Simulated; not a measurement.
**Run report: TiO, geometry relaxation (part 1 of 2)**

- system: TiO (C2/m, 4 atoms in the cell)
- method: DFT PBE+U, scalar-relativistic, plane waves, PAW, Ueff = 3 eV on Ti d, spin-polarised

The structure was built on a prototype by a generator; it need not be a known phase. It belongs to a series of runs on one base structure; here: volume 11.292 Å³/atom. Figures and captions count atoms from 1; the log counts them from 0 in places.

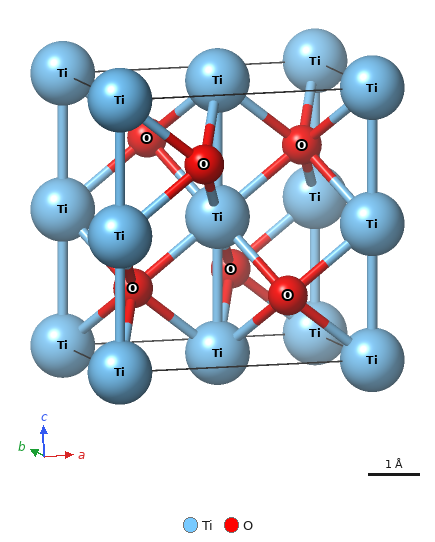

*The structure as given in the input (ball-and-stick view of the cell 2 times as large as that of the calculation, set on its symmetry axes, seen slightly off an axis). An atom can appear more than once, as a periodic image.*

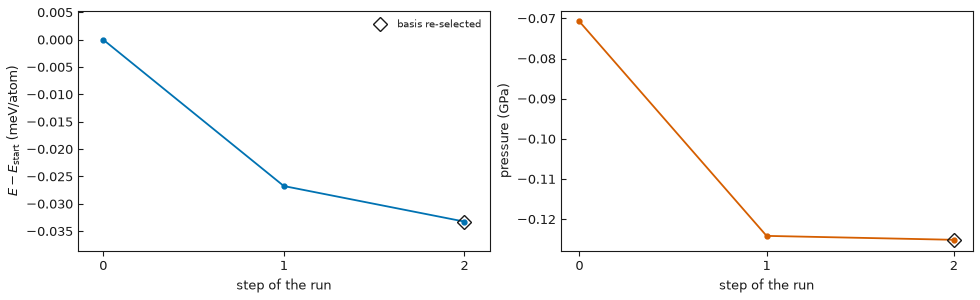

*Progress of the relaxation, step by step (the first geometry is step 0 here and step 1 in the log).*

No atom moves by more than 0.005 Å relative to the cell. The space group stays C2/m (No. 12). The energy falls by next to nothing (0.0 meV per atom) in 1 geometry step. The largest force component goes from 0.022 to 0.006 eV/Å. Pressure: −0.07 GPa at the start and −0.13 GPa at the end. A last SCF at the same geometry on a re-selected plane-wave basis shifts the energy by next to nothing (0.0 meV per atom). (Atoms are counted from 1 in the order of the input.)

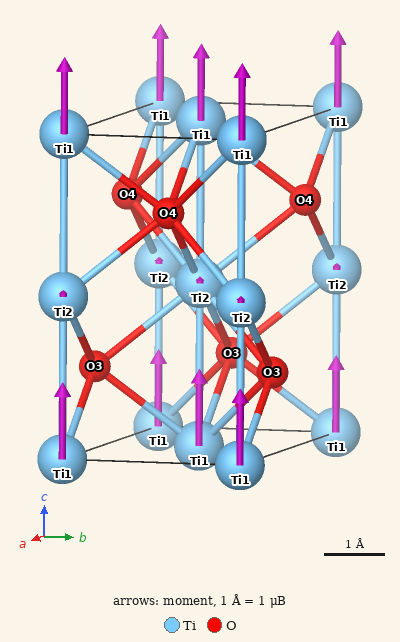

*Magnetic moments of the sites as pink arrows (ball-and-stick view of the cell 2 times as large as that of the calculation, set on its symmetry axes, seen slightly off an axis; atoms are numbered from 1 in the order of the input); small moments hardly show. The run is collinear, so the axis drawn is arbitrary.*

Site moments: Ti1 (1.30 μB); Ti2 (0.11 μB). They are counted near the atoms and needn't add up to the moment of the cell.

The input and output of the run follow.

Input:
```yaml
crystal:
  lattice:
    - [3.0850760624, -0.0157007256, -0.0299132902]
    - [-1.5561352585, 2.6953150018, 3.9093e-06]
    - [-0.0416918032, -0.0240644824, 5.4487128469]
  atoms:
    - { symbol: Ti, position: [0.0, 0.0, 0.0], spin: 1.43 }
    - { symbol: Ti, position: [0.0, 0.0, 0.5], spin: 0.12 }
    - { symbol: O, position: [0.3311100959, 0.665552739, 0.2517273731] }
    - { symbol: O, position: [0.6688899041, 0.334447261, 0.7482726269] }
basis:
  ecutwfc: 420
  ecutrho_ratio: 4
kpoints:
  mp_grid: { grid: [6, 6, 4] }
hamiltonian:
  xc: pbe
  hubbard:
    sites:
      - { species: Ti, l: d, u_eff: 3.0, starting_ns: start.occupation_matrices }
    ns_hold: { iters: 6 }
scf:
  occupations: { method: gaussian, width: 0.05 }
  lower_state_search: "off"
output:
  forces: true
  stress: true
  eigenvalues: true
  populations: true
magnetization:
  spin_polarized: true
relax:
  f_tol: 0.01
  max_steps: 40
  cell: { stress_tol: 0.1, fix: [volume] }
```

Command:
```bash
dft run input.yaml --threads 2 --pin off --max-ram 2662MiB --backend cpu --events-out ev --progress --plain --runs-dir out
```

The program's output:
```
Warning: the atoms were moved onto the symmetric positions of the space group found under crystal.symmetry.tolerance 1.0e-5 (fractional; no operation is sought that the atoms, as they stand in a round, miss by more than twice it, and no atom is moved by as much as it), and the run uses the moved positions. Before a round's move an operation carried an atom to 1.44e-5 Å from where it should land, the largest such distance. Atom 2 (counting from 0) moved farthest, by 7.19e-6 Å; the longest move in fractions of the cell, of whichever atom, is 0.23 of the tolerance, in 1 round. To run the atoms as typed, lower crystal.symmetry.tolerance until the operations that they miss are no longer found, or set crystal.symmetry.detect: false (a key that needs symmetry detection or time reversal refuses this as the deck is read). The positions used, in the order of the run's atom list: position: [0.0, 0.0, 0.0]; position: [0.0, 0.0, 0.5]; position: [0.3311100959, 0.66555504795, 0.2517273731]; position: [0.6688899041, 0.33444495205, 0.7482726269]; The lattice was moved too: crystal.lattice misses the space group found at crystal.symmetry.tolerance 1.0e-5 in a digit that the deck types, which is why this is a warning: making the lattice exact moves one of its numbers by a whole unit of that number's last typed decimal, or more. The operation that it misses by the most changes a squared length by the fraction 7.74e-6. The run uses the lattice that is a stretch of the typed one, with no rotation, onto the one that keeps every operation to a double's rounding (on a very oblique basis the stretch itself rounds by more); the deck's lattice vector that moved farthest moved by 6.11e-6 Å. To run the lattice as typed, set crystal.symmetry.tolerance under 7.74e-6, the least fraction by which an operation that the lattice misses changes a squared length (the same key also sets how far an atom may lie from its image, so lowering it can lose operations that the atoms keep only within it), or set crystal.symmetry.detect: false, as for the atoms. crystal.lattice made exact, in Å and degrees: [[3.085080248368496, -0.015703094326960144, -0.029911523947867797], [-1.5561394860723796, 2.695312561017094, 3.7679943602007723e-7], [-0.041688748747477154, -0.024069772857195526, 5.448712846902728]]. Pasted over the deck's crystal.lattice, beside positions in fractional coordinates, it runs the same cell (given as lengths and angles, that cell in the form's own orientation, a rigid turn of the misfit's size from the one run here, for which a checkpoint.post_process_only pass over this run's state can be refused: where this run relaxes nothing, give such a pass this deck's own crystal.lattice, as typed; behind a relaxation, as crystal.lattice, the state's own cell, identity.cell in its checkpoint.json), and a matrix so pasted ends this notice, except on a very skew basis of the lattice, where the rounding of the pasted numbers themselves can read as a misfit: the cell is then moved again, and that move is told again. The lattice as run is in this notice's lattice.as_run_ang field (Run.prep()["deck_notices"] in Python, the deck_notice line of an events file, deck_notices of dft run --dry-run=json, or deck_notices in record.json in the deck's checkpoint.write directory).
Warning: crystal.symmetry: narrowed to the stabiliser of the occupation matrices — unitary ops 4 → 2; lowered by the specified shells (site 0, l: d), (site 1, l: d); largest admitted image defect 2.2e-16, smallest excluded 9.1e-5 — at a rounding scale rather than a splitting's, so precision (not physics) most likely lowered the group: (i) a fixed point transcribed at too few decimals — re-emit the block at full precision (to 7 decimals or more, rounded to nearest) from a symmetrised source (a converged report's `n_mat` / `n_mat_spinor`) (of a frozen-density pass: in the run whose state it reads); (ii) an ideal-frame block (an integer orbital projector, an idealised texture) on a cell whose axes stand turned off the Cartesian frame, by the skew part of `crystal.lattice` components quoted to fewer than ~8 significant digits (a pasted vc-relax cell, a converted CIF) or by a rigid turn of the whole cell — no re-emission of the block helps: idealise the lattice (type its vectors, and each `position_ang` with them, on the ideal axes at full precision, or, with the positions in fractional coordinates, give it by lengths and angles where the standard orientation, in which the cell is then laid, is the block's frame; more digits alone cure only the first) (of a frozen-density pass: in the run whose state it reads); (iii) or the lowering is deliberate and this small, and then it is physics — the group the occupation matrices admit
Ti: projections on atomic orbitals take those of the free atom [Ne] 3s2 3p6 3d2 4s2, of charge +0.00 (hamiltonian.pseudopotentials.projection_atoms); the dataset's partial waves leave at most 4.1e-7 of an orbital's norm unspanned inside its sphere
O: projections on atomic orbitals take those of the free atom [He] 2s2 2p4, of charge +0.00 (hamiltonian.pseudopotentials.projection_atoms); the dataset's partial waves leave at most 1.9e-8 of an orbital's norm unspanned inside its sphere
hamiltonian.hubbard.sites[].starting_ns: atoms 0, 1 take their starting occupation matrices from start.occupation_matrices, whose run converged (SHA-256 )
Engine: dft, aarch64-unknown-linux-gnu
Pseudopotentials: kind: paw
Pseudopotential: Ti, paw, valence charge 12, recommended cutoff 420 eV (normal), Ti.paw
Pseudopotential: O, paw, valence charge 6, recommended cutoff 420 eV (normal), O.paw
Functional definition: PBE
  parameter kappa = 0.804
  parameter beta = 0.06672455060314922
  exchange = pbe_x(kappa = kappa, mu = beta*pi^2/3)
  correlation = pbe_c(beta = beta)
Crystal: 4 atoms, lattice volume = 45.170 Å³
Basis set: ecut = 420 eV, 885 PW (Γ), exchange–correlation on 48×48×80 points (8 copies of the dense FFT grid, shifted against one another)
Bands: 23, of which v1, the nominal top of the filled ones, is band 18 counted from 1 (17 counted from 0)
Symmetry: 2 space group operations
k-points: 76 of 144
Non-local potential: Ti, projectors of the file, l = 0: 3, l = 1: 2, l = 2: 3, l = 3: 1
Non-local potential: O, projectors of the file, l = 0: 2, l = 1: 2, l = 2: 1
PAW form: soft (Blöchl's): semilocal exchange-correlation on the pseudo side does not see the compensation charge
PAW one-centre angular grid: Ti, 590 points (default); XC on 64 Gauss nodes
PAW one-centre angular grid: O, 110 points (default); XC on 64 Gauss nodes
Initial density: superposition of atomic densities (chi_scale 0.1, normalization cell, long waves kept (reshape's long-wave potential 0.00 eV rms))
Starting moments: Σ|m| = 1.55 μB on 2 of 4 sites
Initial wavefunctions: pseudopotential atomic-orbital guess
Functional: x = pbe(κ = 0.804, μ = 0.2195149727645171), c = pbe(β = 0.06672455060314922)
SCF iter   1: F=—  HF=-6133.612330 eV  |F-HF|=—  |Δ(HF+E_count)|=         —  Δρ=8.06e-2 (↑8.06e-2 ↓6.03e-2)  dr2=5.39e0  dr2_m=5.70e-1  M=2.000 μB ∫|m|=2.457 μB  β_m=1.00  ethr=3.10e-3  ⟨swp⟩=4.4  Hψ=12445  notcnv=0
preconditioner: auto → Resta (q_TF=auto, 2.627 Å⁻¹)  ε∞=8.9  [insulator: Δε(μ)=0.414 eV  Ē_g=8.775 eV  σ=0.050 eV  W_gap=1.00  n_scr=20 (ndim 8)  ℏωp=24.7 eV  f_vac=0.000  D(μ)=0.00/eV (n_scr^D=0)  ε∞_Penn≈8.9]
spin=Collinear: Resta preconditioning applied to the charge; magnetization (m = ρ↑ − ρ↓) channel mixes plain (no charge-response kernel on spin).
SCF iter   2: F=—  HF=-6133.271432 eV  |F-HF|=—  |Δ(HF+E_count)|=   3.41e-1  Δρ=3.45e-2 (↑3.45e-2 ↓2.95e-2)  dr2=1.11e0  dr2_m=3.86e-2  M=2.000 μB ∫|m|=2.582 μB  β_m=0.30  ethr=3.10e-3  ⟨swp⟩=2.3  Hψ=7771  notcnv=0  defer=104
SCF iter   3: F=—  HF=-6133.234944 eV  |F-HF|=—  |Δ(HF+E_count)|=   3.65e-2  Δρ=1.97e-2 (↑1.97e-2 ↓1.67e-2)  dr2=3.18e-1  dr2_m=2.00e-2  M=2.000 μB ∫|m|=2.579 μB  β_m=0.30  ethr=3.09e-3  ⟨swp⟩=2.3  Hψ=5442  notcnv=0  defer=107
SCF iter   4: F=—  HF=-6133.272959 eV  |F-HF|=—  |Δ(HF+E_count)|=   3.80e-2  Δρ=8.57e-3 (↑8.57e-3 ↓5.65e-3)  dr2=2.90e-2  dr2_m=1.16e-2  M=2.000 μB ∫|m|=2.569 μB  β_m=0.30  ethr=8.83e-4  ⟨swp⟩=3.5  Hψ=7124  notcnv=0  defer=105
SCF iter   5: F=—  HF=-6133.305828 eV  |F-HF|=—  |Δ(HF+E_count)|=   3.29e-2  Δρ=4.60e-3 (↑4.50e-3 ↓4.60e-3)  dr2=6.64e-3  dr2_m=5.96e-3  M=2.000 μB ∫|m|=2.579 μB  β_m=1.00  ethr=8.05e-5  ⟨swp⟩=2.9  Hψ=7354  notcnv=0  defer=109
SCF iter   6: F=—  HF=-6133.328597 eV  |F-HF|=—  |Δ(HF+E_count)|=   2.28e-2  Δρ=1.54e-3 (↑1.29e-3 ↓1.54e-3)  dr2=1.01e-3  dr2_m=1.95e-4  M=2.000 μB ∫|m|=2.597 μB  β_m=0.30  ethr=1.84e-5  ⟨swp⟩=2.5  Hψ=6594  notcnv=0  defer=109
SCF iter   7: F=—  HF=-6133.336625 eV  |F-HF|=—  |Δ(HF+E_count)|=   8.03e-3  Δρ=8.26e-4 (↑7.35e-4 ↓8.26e-4)  dr2=2.54e-4  dr2_m=1.56e-4  M=2.000 μB ∫|m|=2.599 μB  β_m=0.30  ethr=2.80e-6  ⟨swp⟩=2.2  Hψ=6810  notcnv=0  defer=109
Mixer restart at iter 7: flushing history
SCF iter   8: F=—  HF=-6133.340516 eV  |F-HF|=—  |Δ(HF+E_count)|=         —  Δρ=5.40e-4 (↑5.40e-4 ↓5.27e-4)  dr2=4.40e-5  dr2_m=1.01e-4  M=2.000 μB ∫|m|=2.600 μB  β_m=0.30  ethr=7.04e-7  ⟨swp⟩=2.0  Hψ=6052  notcnv=0  defer=109
SCF iter   9: F=—  HF=-6133.342445 eV  |F-HF|=—  |Δ(HF+E_count)|=   1.93e-3  Δρ=4.22e-4 (↑4.10e-4 ↓4.22e-4)  dr2=2.43e-5  dr2_m=6.26e-5  M=2.000 μB ∫|m|=2.601 μB  β_m=0.30  ethr=1.22e-7  ⟨swp⟩=2.0  Hψ=6224  notcnv=0  defer=109
Mixer restart at iter 9: flushing history
spin-set hold released at iteration 9 (site moments contracting): the magnetisation degrees of freedom join the quasi-Newton model from the next iteration; the mixer history was flushed
SCF iter  10: F=—  HF=-6133.343421 eV  |F-HF|=—  |Δ(HF+E_count)|=   9.76e-4  Δρ=3.37e-4 (↑3.19e-4 ↓3.37e-4)  dr2=1.71e-5  dr2_m=3.87e-5  M=2.000 μB ∫|m|=2.602 μB  β_m=0.65  ethr=6.76e-8  ⟨swp⟩=2.0  Hψ=6047  notcnv=0  defer=109
SCF iter  11: F=—  HF=-6133.344429 eV  |F-HF|=—  |Δ(HF+E_count)|=   1.01e-3  Δρ=6.96e-5 (↑6.96e-5 ↓6.41e-5)  dr2=2.30e-6  dr2_m=1.30e-6  M=2.000 μB ∫|m|=2.605 μB  β_m=0.82  ethr=4.74e-8  ⟨swp⟩=2.0  Hψ=6131  notcnv=0  defer=109
SCF iter  12: F=—  HF=-6133.344433 eV  |F-HF|=—  |Δ(HF+E_count)|=   4.19e-6  Δρ=3.54e-5 (↑3.16e-5 ↓3.54e-5)  dr2=1.08e-6  dr2_m=1.77e-7  M=2.000 μB ∫|m|=2.605 μB  β_m=0.91  ethr=6.38e-9  ⟨swp⟩=2.2  Hψ=5847  notcnv=0  defer=109
SCF iter  13: F=—  HF=-6133.344434 eV  |F-HF|=—  |Δ(HF+E_count)|=   7.24e-7  Δρ=2.46e-5 (↑2.46e-5 ↓1.84e-5)  dr2=5.49e-7  dr2_m=2.75e-8  M=2.000 μB ∫|m|=2.605 μB  β_m=0.81  ethr=3.01e-9  ⟨swp⟩=2.5  Hψ=5884  notcnv=0  defer=109
iter 14 did not close the SCF: its close was put off for a magnetic moment that had not settled (scf_convergence_deferred on its scf_iter line)
SCF iter  14: F=-6133.344434 eV  HF=-6133.344434 eV  |F-HF|=1.36e-8  |Δ(HF+E_count)|=   9.46e-9  Δρ=8.71e-6 (↑8.71e-6 ↓3.70e-6)  dr2=3.37e-8  dr2_m=7.48e-9  M=2.000 μB ∫|m|=2.605 μB  β_m=0.91  ethr=2.78e-10  ⟨swp⟩=6.5  Hψ=14972  notcnv=0
iter 15 did not close the SCF: its close was put off until two iterations running show no level that it waits for move by more than its bar (scf_convergence_deferred on its scf_iter line)
SCF iter  15: F=-6133.344434 eV  HF=-6133.344434 eV  |F-HF|=7.83e-9  |Δ(HF+E_count)|=   5.84e-8  Δρ=6.59e-6 (↑6.59e-6 ↓2.30e-6)  dr2=1.67e-8  dr2_m=3.70e-9  M=2.000 μB ∫|m|=2.605 μB  β_m=0.95  ethr=9.37e-11  ⟨swp⟩=2.0  Hψ=11377  notcnv=0
SCF iter  16: F=-6133.344434 eV  HF=-6133.344434 eV  |F-HF|=5.32e-9  |Δ(HF+E_count)|=   6.01e-8  Δρ=3.67e-6 (↑3.67e-6 ↓1.55e-6)  dr2=4.24e-9  dr2_m=1.57e-9  M=2.000 μB ∫|m|=2.605 μB  ethr=4.63e-11  ⟨swp⟩=1.9  Hψ=10766  notcnv=0
SCF 1 converged in 16 iterations: F = -6133.344434 eV  dr2 = 4.24e-9
  greatest PAW one-centre occupation: 0.999 electrons in one spin orbital (limit 2), on the Ti atom at site 0 (counted from 0), in its partial waves of l = 0
relax step   1: F+E_penalty+E_count = -6133.34443415 eV  Δ(F+E_penalty+E_count) = +0.000e0 eV  max|allowed force component| = 2.191e-2 eV/Å  Δτ_max = 0.0000 Å  P = -0.071 GPa  Ω = 45.170 Å³  fix = [volume]  reactions: volume -0.071 GPa  (16 SCF iters, dr2 threshold 1.00e-7 eV, accepted)
Initial density: handed on by an earlier stage of this run
Starting moments: Σ|m| = 1.55 μB on 2 of 4 sites; this step starts from the density that it was given
Initial wavefunctions: those handed on with the density
iter 1 solved again at ethr=7.99e-8 eV; its pass at ethr=3.10e-3 eV (dr2=2.88e-5 eV) is discarded
```

Cost: the PBE+U fixed-volume relaxation behind this (4 atoms in its input) took 23 s (wall time) on 2 threads of Arm Neoverse V2, with a peak memory of 0.5 GiB. The host was shared with other jobs. The program was a development build.
